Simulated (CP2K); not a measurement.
# GFN2-xTB run of C2H3BrClF (SMILES FCC(Cl)Br)

What is the vertical ionisation energy of C2H3BrClF at GFN2-xTB? 

Program for the calculation: CP2K 2026.2.

3 further runs of the same task are left out: 1 that didn't finish, 2 set aside as unsound or not needed.

### Step 1. The molecule

C2H3BrClF: 8 atoms, total charge 0, spin state singlet. SMILES: `FCC(Cl)Br`. The coordinates come from a GFN2-xTB relaxation. This is one conformer, not always the lowest.

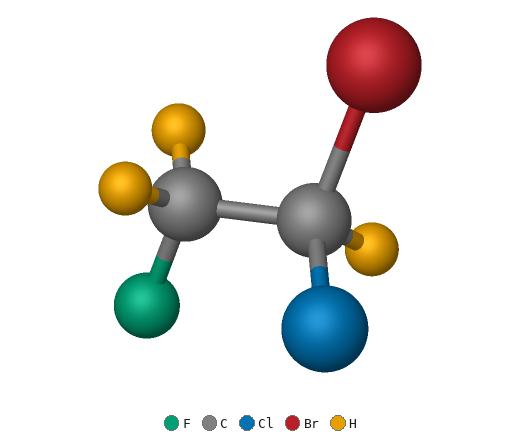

Viewed from a chosen angle; fluorine teal, carbon grey, chlorine blue, bromine red, hydrogen amber.

### Step 2. The energy at GFN2-xTB

Contents of molecule.xyz:

```xyz
8

F     -0.780580    -0.364040     1.619290
C      0.161680     0.157980     0.781170
C     -0.240960    -0.090150    -0.662440
Cl    -0.157960    -1.821300    -1.068330
Br     0.941930     0.949970    -1.807720
H      0.215120     1.234200     0.983150
H      1.117870    -0.321240     1.015750
H     -1.257100     0.254590    -0.860870
```

Contents of mol.inp:

```
&force_eval
  method QUICKSTEP
  &dft
    &qs
      method XTB
      eps_default 1.0E-10
      &xtb
        gfn_type TBLITE
        &tblite
          method GFN2
        &end tblite
        check_atomic_charges F
      &end xtb
    &end qs
    &poisson
      periodic NONE
      poisson_solver ANALYTIC
    &end poisson
    &scf
      scf_guess ATOMIC
      eps_scf 1.0E-07
      max_scf 150
      added_mos 8
      &diagonalization
        algorithm STANDARD
      &end diagonalization
      &mixing
        method DIRECT_P_MIXING
        alpha 0.4
      &end mixing
      &smear ON
        method FERMI_DIRAC
        electronic_temperature [K] 300
      &end smear
    &end scf
    &print
      &moments
        periodic F
        reference COM
        max_moment 1
      &end moments
      &mo ON
        energies T
        occupation_numbers T
        ndigits 6
        &each
          qs_scf 0
        &end each
        add_last NUMERIC
      &end mo
      &hirshfeld OFF
      &end hirshfeld
    &end print
  &end dft
  &subsys
    &cell
      abc 10.4 11.1 11.4
      periodic NONE
    &end cell
    &topology
      coord_file_name molecule.xyz
      coord_file_format XYZ
      &center_coordinates
      &end center_coordinates
    &end topology
  &end subsys
&end force_eval

&global
  project mol
  run_type ENERGY
  print_level MEDIUM
&end global
```

On the command line:

```bash
$ OMP_NUM_THREADS=1 cp2k.psmp -i mol.inp > mol.out 2>&1
```

Standard output:

```text
CP2K| version string:                                       CP2K version 2026.2
[...]
 GLOBAL| Method name                                                        CP2K
[...]
 GLOBAL| Run type                                                         ENERGY
[...]
                             - Atoms:                                          8
[...]
                             - Spherical basis functions:                     33
[...]
 Number of electrons:                                                         32
[...]
  *** SCF run converged in    20 steps ***
[...]
  Fermi energy:                                                -0.29816811124850
[...]
 TB_DIPOLE| Moment [Debye]          0.31683282       1.56849898       0.36865010
 TB_DIPOLE| Derivative [a.u.]       0.00000000       0.00000000       0.00000000
[...]
 ENERGY| Total FORCE_EVAL ( QS ) energy [hartree]            -19.165377527150198
[...]
```

It took 1.2 s on 1 thread of AMD EPYC 7R43 (Zen 3), shared host; peak memory 0.18 GiB.

### Step 3. The doublet cation at the same level

molecule.xyz is that of step 2.

Contents of molecule.inp:

```
&GLOBAL
  PROJECT_NAME molecule
  RUN_TYPE ENERGY
  PRINT_LEVEL MEDIUM
&END GLOBAL

&FORCE_EVAL
  METHOD Quickstep
  &DFT
    CHARGE 1
    MULTIPLICITY 2
    SPIN_POLARIZED T
    &QS
      METHOD XTB
      EPS_DEFAULT 1.0E-10
      &XTB
        GFN_TYPE TBLITE
        &TBLITE
          METHOD GFN2
        &END TBLITE
        CHECK_ATOMIC_CHARGES F
      &END XTB
    &END QS
    &POISSON
      PERIODIC NONE
      POISSON_SOLVER ANALYTIC
    &END POISSON
    &SCF
      SCF_GUESS ATOMIC
      EPS_SCF 1.0E-07
      MAX_SCF 150
      ADDED_MOS 8
      &DIAGONALIZATION
        ALGORITHM STANDARD
      &END DIAGONALIZATION
      &MIXING
        METHOD DIRECT_P_MIXING
        ALPHA 0.4
      &END MIXING
      &SMEAR ON
        METHOD FERMI_DIRAC
        ELECTRONIC_TEMPERATURE [K] 300
      &END SMEAR
    &END SCF
    &PRINT
      &MOMENTS
        PERIODIC F
        REFERENCE COM
        MAX_MOMENT 1
      &END MOMENTS
      &MO ON
        ENERGIES T
        OCCUPATION_NUMBERS T
        NDIGITS 6
        &EACH
          QS_SCF 0
        &END EACH
        ADD_LAST NUMERIC
      &END MO
      &HIRSHFELD OFF
      &END HIRSHFELD
    &END PRINT
  &END DFT
  &SUBSYS
    &CELL
      ABC [angstrom] 10.4 11.1 11.4
      PERIODIC NONE
    &END CELL
    &TOPOLOGY
      COORD_FILE_NAME molecule.xyz
      COORD_FILE_FORMAT XYZ
      &CENTER_COORDINATES
      &END CENTER_COORDINATES
    &END TOPOLOGY
  &END SUBSYS
&END FORCE_EVAL
```

On the command line:

```bash
$ OMP_NUM_THREADS=1 cp2k.psmp molecule.inp > molecule.out
```

Standard output:

```text
CP2K| version string:                                       CP2K version 2026.2
[...]
 GLOBAL| Method name                                                        CP2K
[...]
 GLOBAL| Run type                                                         ENERGY
[...]
                             - Atoms:                                          8
[...]
                             - Spherical basis functions:                     33
[...]
 Number of electrons:                                                         16
[...]
  *** SCF run converged in    29 steps ***
[...]
  Fermi energy:                                                -0.66575429354193
[...]
 TB_DIPOLE| Moment [Debye]         -0.69230374       0.10099149       1.11348894
 TB_DIPOLE| Derivative [a.u.]       0.00000000       0.00000000       0.00000000
[...]
 ENERGY| Total FORCE_EVAL ( QS ) energy [hartree]            -18.612230911711485
[...]
```

Wall time 1.4 s (1 thread of AMD EPYC 7R43 (Zen 3), shared host); peak memory 0.18 GiB.

### Step 4. Outcome

Level: GFN2-xTB.

| quantity | value |
| --- | --- |
| singlet C2H3BrClF: total energy | -19.16538 Eh |
| singlet C2H3BrClF: dipole moment (from atomic charges alone) | 1.64 D |
| singlet C2H3BrClF: HOMO energy | -12.00 eV |
| singlet C2H3BrClF: LUMO energy | -7.24 eV |
| singlet C2H3BrClF: HOMO–LUMO gap | 4.76 eV |
| doublet cation: total energy | -18.61223 Eh |
| doublet cation: HOMO energy (highest over α and β) | -18.16 eV |
| doublet cation: LUMO energy (lowest over α and β) | -18.08 eV |
| vertical ionisation energy (to the doublet cation) | 15.052 eV |

What this shows: The vertical ionisation energy comes to 15.05 eV (1452 kJ/mol). No empirical shift is applied, and without it xTB methods put this difference several eV too high. The dipole (singlet C2H3BrClF) comes from point charges on the atoms alone, without atomic dipoles, so it is partial.
